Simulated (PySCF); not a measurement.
# C2H5F: electronic excitations at several levels of theory, part 2 of 2

PySCF 2.14.0. Atoms count from 0. Earlier steps stand in the parts before.

## Step 10: Excited states and response: PBE0/def2-TZVPD

The job: settings as JSON, then the geometry in Å.

```
{"job": {"kind": "uv", "xc": "PBE0", "basis": "def2-TZVPD"}, "charge": 0, "multiplicity": 1}
C     -0.760161    -0.027947    -0.019259
C      0.745424    -0.049286     0.025970
F      1.226834     1.173590     0.427646
H     -1.175747     0.193493     0.974904
H     -1.115288     0.742590    -0.719891
H     -1.150616    -1.002258    -0.348982
H      1.170202    -0.277542    -0.967598
H      1.111542    -0.814283     0.733363
```

Level: TDDFT PBE0/def2-TZVPD, vertical, gas phase, core orbitals frozen in the response.

The program printed:

```text
coarse grid: 6360 points
cycle   1  E = -178.9026522771  dE =  9.313e-02  |g| = 4.717e-01  |ddm| = 2.067e+00
cycle   2  E = -178.8720684899  dE =  3.058e-02  |g| = 6.717e-01  |ddm| = 6.537e-01
cycle   3  E = -178.9412425407  dE = -6.917e-02  |g| = 5.891e-02  |ddm| = 3.110e-01
cycle   4  E = -178.9417754817  dE = -5.329e-04  |g| = 2.522e-02  |ddm| = 4.675e-02
cycle   5  E = -178.9419134493  dE = -1.380e-04  |g| = 3.009e-03  |ddm| = 1.801e-02
cycle   6  E = -178.9419151248  dE = -1.675e-06  |g| = 2.538e-04  |ddm| = 3.245e-03
final grid: 60880 points
cycle   7  E = -178.9402796819  dE = -4.193e-05  |g| = 5.859e-03  |ddm| = 1.219e-01
cycle   8  E = -178.9402767761  dE =  2.906e-06  |g| = 7.019e-03  |ddm| = 9.210e-03
cycle   9  E = -178.9402875320  dE = -1.076e-05  |g| = 8.423e-04  |ddm| = 4.277e-03
cycle  10  E = -178.9402876240  dE = -9.199e-08  |g| = 2.639e-04  |ddm| = 5.260e-04
cycle  11  E = -178.9402876346  dE = -1.060e-08  |g| = 2.352e-05  |ddm| = 1.678e-04
cycle  12  E = -178.9402876347  dE = -1.057e-10  |g| = 4.898e-06  |ddm| = 3.348e-05
converged SCF energy = -178.9402876347

Static polarisability (au): isotropic 29.335, principal 27.718 29.107 31.180

Singlet excitations
state   eV       nm        f      main configurations
  1   8.4863    146.1   0.00312   H->L 0.97
  2   8.8893    139.5   0.01133   H-1->L 0.96
  3   9.2531    134.0   0.03916   H->L+1 0.89
  4   9.5780    129.4   0.06366   H-1->L+1 0.89
  5   9.6176    128.9   0.03546   H->L+3 0.88
  6   9.7946    126.6   0.05476   H->L+2 0.96
  7   9.9419    124.7   0.08226   H-1->L+3 0.83
  8  10.0682    123.1   0.02988   H-1->L+2 0.99
  9  10.2045    121.5   0.08513   H-2->L 0.96
 10  10.3868    119.4   0.01901   H-3->L 0.73, H->L+4 0.23

Triplet excitations (Tamm-Dancoff, eV): 8.2474 8.6289 8.9838 9.2262
```

Wall time 9.1 s (1 thread of Arm Neoverse V2, shared host); peak memory 0.59 GiB.

In short: HOMO -9.34 eV, LUMO 0.44 eV; lowest singlet 8.49 eV.

## Step 11: Excited states and response: PBE0/6-31+G*

Same as in step 10 but for these lines:

```diff
@@ -1,2 +1,2 @@
-{"job": {"kind": "uv", "xc": "PBE0", "basis": "def2-TZVPD"}, "charge": 0, "multiplicity": 1}
+{"job": {"kind": "uv", "xc": "PBE0", "basis": "6-31+G*"}, "charge": 0, "multiplicity": 1}
 C     -0.760161    -0.027947    -0.019259
```

Level: TDDFT PBE0/6-31+G*, vertical, gas phase, core orbitals frozen in the response.

The program printed:

```text
coarse grid: 6360 points
cycle   1  E = -178.8486600239  dE =  9.649e-02  |g| = 4.122e-01  |ddm| = 2.151e+00
cycle   2  E = -178.8282540216  dE =  2.041e-02  |g| = 5.615e-01  |ddm| = 6.906e-01
cycle   3  E = -178.8819362315  dE = -5.368e-02  |g| = 5.156e-02  |ddm| = 3.813e-01
cycle   4  E = -178.8823976666  dE = -4.614e-04  |g| = 1.936e-02  |ddm| = 4.531e-02
cycle   5  E = -178.8824845356  dE = -8.687e-05  |g| = 1.852e-03  |ddm| = 1.649e-02
cycle   6  E = -178.8824852800  dE = -7.445e-07  |g| = 1.797e-04  |ddm| = 1.882e-03
final grid: 60880 points
cycle   7  E = -178.8702418175  dE = -1.265e-05  |g| = 6.880e-03  |ddm| = 1.604e-02
cycle   8  E = -178.8702357837  dE =  6.034e-06  |g| = 9.062e-03  |ddm| = 1.129e-02
cycle   9  E = -178.8702528396  dE = -1.706e-05  |g| = 8.815e-04  |ddm| = 6.019e-03
cycle  10  E = -178.8702529850  dE = -1.454e-07  |g| = 1.118e-04  |ddm| = 6.869e-04
cycle  11  E = -178.8702529871  dE = -2.086e-09  |g| = 1.604e-05  |ddm| = 8.108e-05
cycle  12  E = -178.8702529871  dE = -5.093e-11  |g| = 5.914e-06  |ddm| = 2.137e-05
converged SCF energy = -178.8702529871

Static polarisability (au): isotropic 25.683, principal 24.621 25.720 26.706

Singlet excitations
state   eV       nm        f      main configurations
  1   8.6820    142.8   0.00639   H->L 0.94
  2   9.0623    136.8   0.01482   H-1->L 0.92
  3   9.2677    133.8   0.02265   H->L+1 0.72, H->L+2 0.20
  4   9.3997    131.9   0.03036   H->L+2 0.75, H->L+1 0.22
  5   9.5588    129.7   0.08015   H-1->L+1 0.60, H-1->L+2 0.20, H->L+3 0.12
  6   9.6136    129.0   0.01535   H->L+3 0.81, H-1->L+1 0.17
  7   9.6902    127.9   0.08972   H-1->L+2 0.73, H-1->L+1 0.18
  8   9.8641    125.7   0.02995   H-1->L+3 0.99
  9  10.3387    119.9   0.00034   H->L+4 0.91
 10  10.3999    119.2   0.07868   H-2->L 0.96

Triplet excitations (Tamm-Dancoff, eV): 8.4388 8.7787 9.0274 9.1482
```

It took 3.2 s on 1 thread of Arm Neoverse V2, shared host; peak memory 0.4 GiB.

In short: HOMO -9.36 eV, LUMO 0.65 eV; lowest singlet 8.68 eV.

## Step 12: Comparing the runs: electronic excitations

Excitations and ground-state properties, with basis size and wall time:

```csv
run,lowest singlet (eV),brightest (eV),f,gap (eV),α (Å³),μ (D),functions,time
wB97X-D/def2-SVPD,9.24,10.92,0.257,13.81,4.23,1.93,103,14 s
LC-wPBE/def2-SVPD,9.45,11.27,0.142,14.70,4.16,1.96,103,20 s
PBE0/6-31G*,10.51,12.15,0.169,12.11,3.45,1.67,52,2.5 s
PBE0/def2-SVP,9.71,11.14,0.206,11.18,3.51,1.77,67,3.1 s
PBE0/def2-TZVP,9.27,10.92,0.263,10.71,4.03,1.81,123,6.3 s
PBE0/aug-cc-pVDZ,8.18,9.87,0.063,9.32,4.33,1.85,114,6 s
PBE0/aug-cc-pVTZ,8.18,9.16,0.057,9.29,4.37,1.84,253,18 s
PBE0/def2-TZVPD,8.49,10.20,0.085,9.78,4.35,1.84,159,9.1 s
PBE0/6-31+G*,8.68,9.69,0.090,10.01,3.81,1.99,64,3.2 s
```

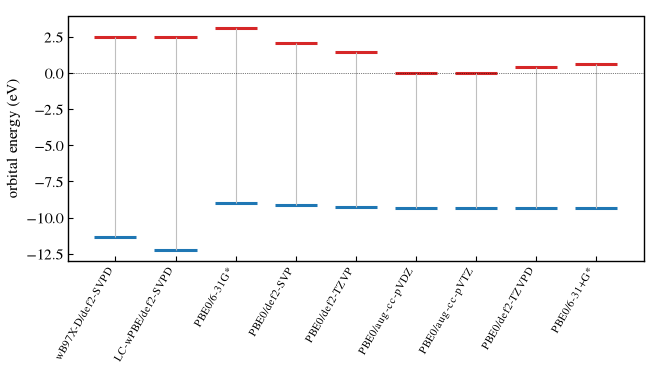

HOMO (blue) and LUMO (red) run by run.

## Step 13: Outcome

What follows sums up all 2 parts.

```
                                quantity                         value
                             point group                            Cs
    rotational constants (main isotopes)         36.54, 9.45, 8.30 GHz
      lowest singlet (wB97X-D/def2-SVPD)   9.24 eV (134 nm), f = 0.006
brightest single state of those computed  state 8, 10.92 eV, f = 0.257
                          lowest triplet                       9.06 eV
       vertical ionisation energy (ΔSCF)                      12.16 eV
             range of the lowest singlet              8.18 to 10.51 eV
```

In words: Single values in the summary come from the first run of each kind that ended normally (wB97X-D/def2-SVPD), which need not be the best level. Relaxing lowered the energy by 0.050 eV in 3 steps; the close pair that moved most is C0–H5, from 1.070 to 1.100 Å. No frequency check was run at this level, so the end point may be a saddle. The first singlet state (HOMO→LUMO 0.89) lies at 9.24 eV and is weak; of the 10 states computed, the strongest absorption comes from states 7 to 8 together at 10.92 eV. The lowest triplet lies 0.18 eV below the lowest singlet (triplets in Tamm-Dancoff, singlets in full TDDFT). ΔSCF puts the ionisation energy at 12.16 eV, 0.81 eV above −ε(HOMO). The lowest singlet runs from 8.18 eV (PBE0/aug-cc-pVDZ) to 10.51 eV (PBE0/6-31G*), while the orbital gap spans 9.29 to 14.70 eV. The lowest state need not be the same one in every run. The runs solved for a few states only, so the brightest column depends on that window.
